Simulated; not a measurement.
C3H11BOSi (SMILES BO[Si](C)(C)C)

The calculation's input:

```
crystal:
  periodic: [false, false, false]
  atoms:
    - {symbol: B, position_ang: [-0.820121, -2.307215, -0.827067]}
    - {symbol: O, position_ang: [-0.361141, -1.489297, 0.129364]}
    - {symbol: Si, position_ang: [0.080870, 0.123066, 0.197309]}
    - {symbol: C, position_ang: [-0.150204, 0.931462, -1.466419]}
    - {symbol: C, position_ang: [1.868654, 0.153459, 0.716073]}
    - {symbol: C, position_ang: [-1.011395, 0.909814, 1.483381]}
    - {symbol: H, position_ang: [-1.046760, -3.451232, -0.538297]}
    - {symbol: H, position_ang: [-1.000379, -1.902887, -1.948664]}
    - {symbol: H, position_ang: [-1.191616, 0.886439, -1.794060]}
    - {symbol: H, position_ang: [0.463271, 0.454146, -2.234317]}
    - {symbol: H, position_ang: [0.139007, 1.985040, -1.413623]}
    - {symbol: H, position_ang: [2.006537, -0.366311, 1.667315]}
    - {symbol: H, position_ang: [2.502357, -0.333588, -0.029434]}
    - {symbol: H, position_ang: [2.222600, 1.180796, 0.837971]}
    - {symbol: H, position_ang: [-0.909915, 0.399937, 2.444500]}
    - {symbol: H, position_ang: [-2.062427, 0.864808, 1.186971]}
    - {symbol: H, position_ang: [-0.748339, 1.961060, 1.629096]}
basis:
  gaussian: {orbitals: def2-TZVPP}
hamiltonian: {xc: pbe0, dispersion: d4}
output: {orbitals: {seedname: orbitals}}
```

Run with:

```sh
dft run in.yaml --threads 4 --pin off --events-out ev --progress --plain --max-ram 11315MiB
```

Geometry: PBE0-D4/def2-TZVP.

Method: RKS PBE0-D4/def2-TZVPP.

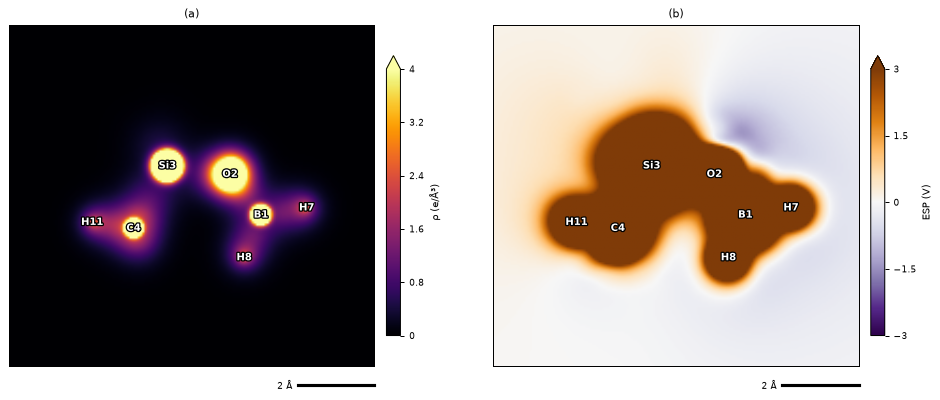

Figure 1. (a) total electron density; (b) molecular electrostatic potential on the plane of atoms Si3, C4 and H11.

Q: Read the bonding off the picture.

A: The plane passes through B, O, Si, C and H nuclei.
B–O (1.34 Å): ρ at the midpoint is about 2.2 e/Å³.
Si–O (1.67 Å): the density is about 1.1 e/Å³ at the midpoint.
C–Si (1.86 Å): the density is about 0.99 e/Å³ at the midpoint.
C–H (1.09 Å): ρ is about 1.9 e/Å³ halfway.
B–H (1.20 Å): the density is about 1.3 e/Å³ at the midpoint.
In this plane, outside the dense part of the molecule, the potential is most negative (−1.4 V) near O2.

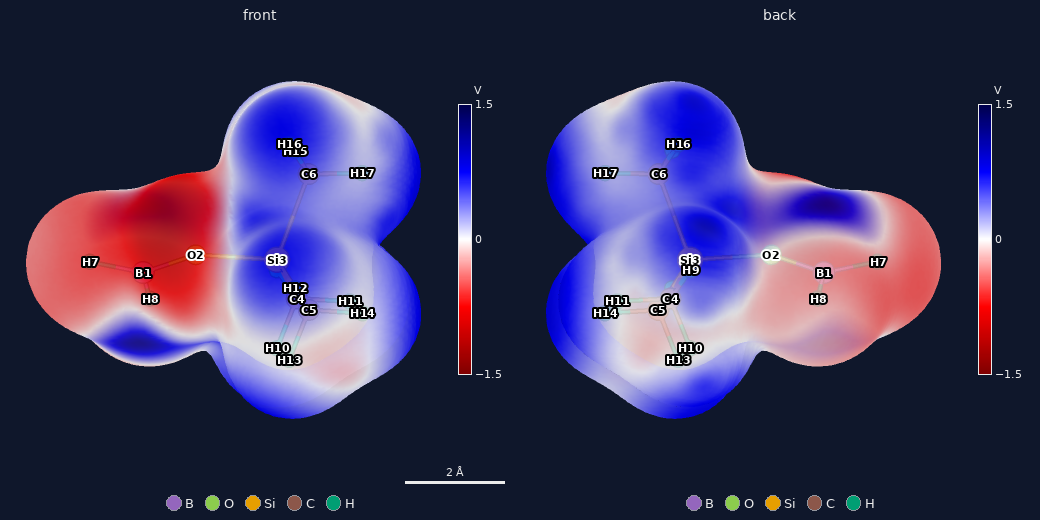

Figure 2. The molecular electrostatic potential painted on the density surface at 0.002 e/bohr³, seen from the front and from behind; red is negative and blue positive.

Q: Where is the surface potential most negative and most positive?

A: The most negative region (about −1.1 V, or −25 kcal/mol for a unit charge) lies over O2, the most positive (about +1.1 V, or +25 kcal/mol for a unit charge) over B1, Si3 and H17. O2 is a likely acceptor of a hydrogen bond.

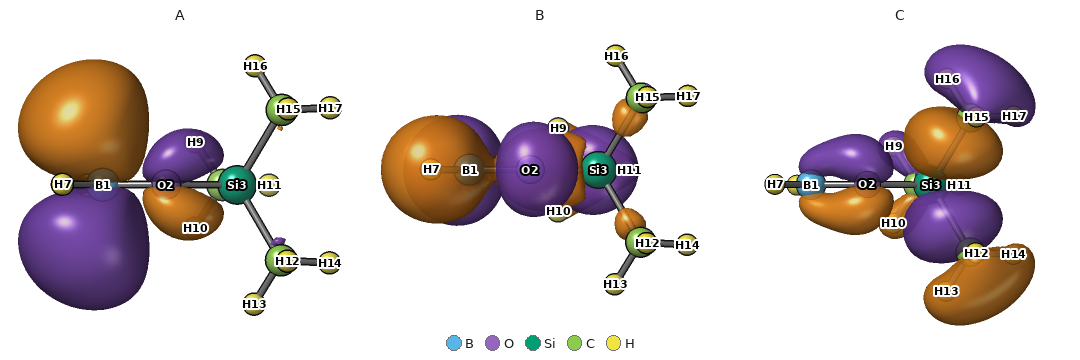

Figure 3. Three frontier orbitals at ±0.08 Å⁻³ᐟ² (orange and purple are the two phases), in no order.

Q: Order the three orbitals by energy and name them.

A: C is the HOMO−1 (−8.52 eV). Its weight (Hirshfeld) is mainly on C5 (about 25 %), C6 (about 25 %), Si3 (about 20 %) and O2 (about 10 %). B is the HOMO (−7.94 eV). Its weight (Hirshfeld) is mainly on O2 (about 30 %), B1 (about 20 %), H8 (about 15 %), H7 (about 15 %), C4 (about 10 %) and Si3 (about 5 %). A is the LUMO (−0.34 eV). By Hirshfeld shares it lies mainly on B1 (about 65 %), O2 (about 15 %), H7 (about 10 %) and H8 (about 10 %).

Q: What is the HOMO–LUMO gap?

A: 7.60 eV between the orbital energies.

Run time: the PBE0-D4/def2-TZVPP single point behind this (17 atoms in its input) took 6.5 s of wall time on 4 threads of Arm Neoverse V2. The host was shared, so the time is rough. The program was a development build.
